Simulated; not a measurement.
# Work function of Y(0001) under Ca

PBE in the unnamed code; the work function is that of the covered face.

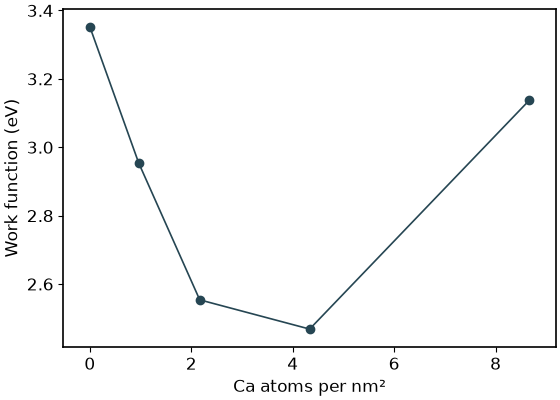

The clean face has 3.35 eV. With Ca the work function falls to 2.47 eV at 4.3 per nm², and then rises again to 3.14 eV. The change per atom is largest for the thinnest layers; as the atoms come closer their dipoles weaken each other. Ca was placed in hcp hollows in every run. Whether layers this dense form on the real surface, or with other sites, isn't tested.

| Ca per nm² | work function (eV) |
| --- | --- |
| 0.00 | 3.35 |
| 0.96 | 2.95 |
| 2.17 | 2.55 |
| 4.33 | 2.47 |
| 8.67 | 3.14 |

Values given without a source come from calculations.

Wall times in the study that this comes from, which may hold more runs than are used here (unnamed code, PBE, cutoff 420 eV):

| run | formula | atoms | k-mesh | hardware | wall time |
| --- | --- | --- | --- | --- | --- |
| relaxation of atoms | Y | 4 | 10×10×1 | 8 threads of Arm Neoverse N1, overloaded host | 16 s |
| relaxation of atoms | CaY36 | 37 | 4×4×1 | 8 threads of Arm Neoverse N1, shared host | 19 min |
| relaxation of atoms and DOS | CaY16 | 17 | 5×5×1 | 8 threads of Arm Neoverse N1, shared host | 4 min |
| relaxation of atoms and DOS | CaY8 | 18 | 5×5×1 | 8 threads of Arm Neoverse N1, shared host | 8.5 min |
| relaxation of atoms | CaY4 | 5 | 10×10×1 | 8 threads of Arm Neoverse N1, shared host | 26 s |
